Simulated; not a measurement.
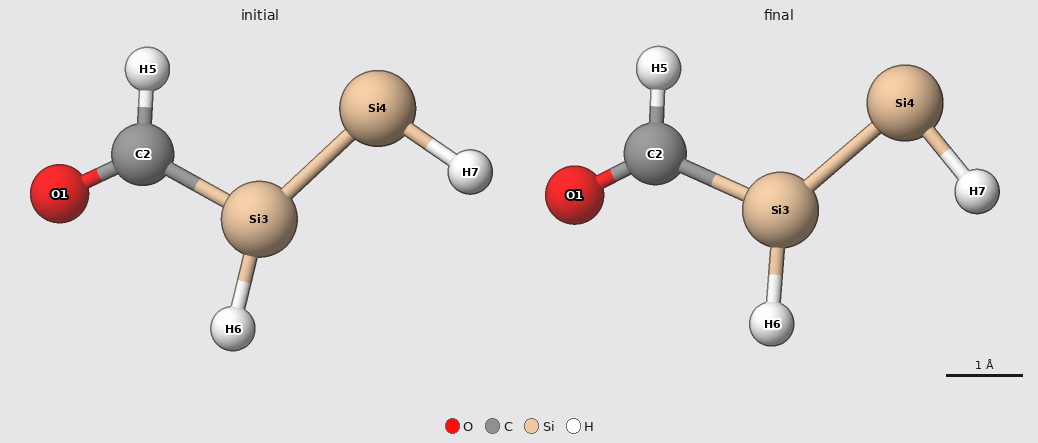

The structure of CH3OSi2 (charge −1) before (left) and after (right) a relaxation, at one scale.

A ball-and-stick model, seen at a tilt.

Level of theory: RKS PBE0-D4/def2-TZVPD. Set-up: force threshold 0.005 eV/Å; at most 200 steps.

Q: Describe what moved and what it gained.

A: H7 moves most after the best rigid fit: 0.30 Å. Largest moves by element: H 0.30 Å, Si 0.13 Å, C 0.09 Å, O 0.06 Å. Some distances before and after: C2–Si3 1.820 → 1.878 Å, Si3–Si4 2.168 → 2.200 Å, Si3–H6 1.483 → 1.504 Å, O1–C2 1.245 → 1.225 Å. Among the angles between lasting bonds that change: Si3–Si4–H7 104.4° → 90.7°, Si4–Si3–H6 145.7° → 133.8°, C2–Si3–Si4 109.6° → 116.7°. Over 10 accepted moves (11 points after the start) the energy falls by 13.2 kJ/mol. The largest force component goes from 1.4 to 0.0018 eV/Å. The line search rejected the trial step at point 10 of the run, counted from 0. Cost: 32 s on 2 threads of Intel Xeon 6975P-C, with other jobs on the host.
